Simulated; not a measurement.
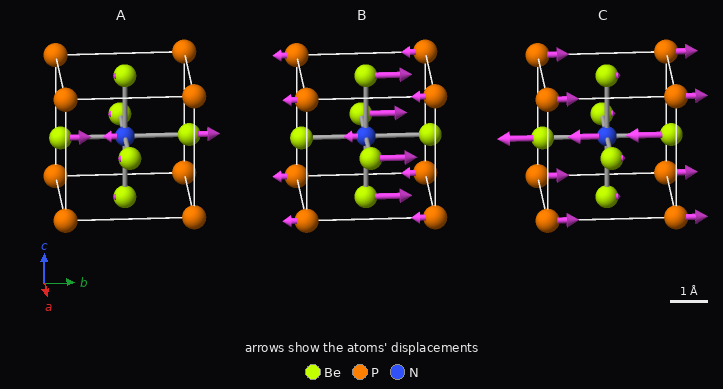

Three optical modes of a crystal of Be₃PN (a generated structure) at the zone centre, in no order (one member of each degenerate set). The pink arrows are the displacements of the atoms (eigenvector over the root of the mass), of arbitrary overall length and sign. Style: ball-and-stick. Shown: the cell of the calculation, from a free direction. Only the shorter bonds are drawn.

Method: DFT PBE, scalar-relativistic, plane waves, PAW. (plane-wave cutoff 420 eV; k-point mesh 8 × 8 × 8; occupations fixed; no spin polarisation)

Frequencies are those without the non-analytic (LO–TO) term.

### Order them from the lowest to the highest frequency (imaginary ones first).

B (256i cm⁻¹), C (352 cm⁻¹), A (692 cm⁻¹). B, T₁u: All motion is along b; the kinetic energy is shared as Be 72 %, P 19 %, N 9 %. C, T₁u: All motion is along b; it mainly bends the Be–P, Be–N bonds; the kinetic energy is shared as P 37 %, N 33 %, Be 30 %. A, T₁u: All motion is along b; it stretches the shortest Be–N bonds (1.77 Å); the kinetic energy is shared as Be 61 %, N 38 %, P 1 %. Not drawn: 1 imaginary level (301i cm⁻¹), so the structure is unstable.

Time and hardware: the PBE phonon run behind this needed 79 s (wall time) on one thread (processor not recorded). The program was a development build.
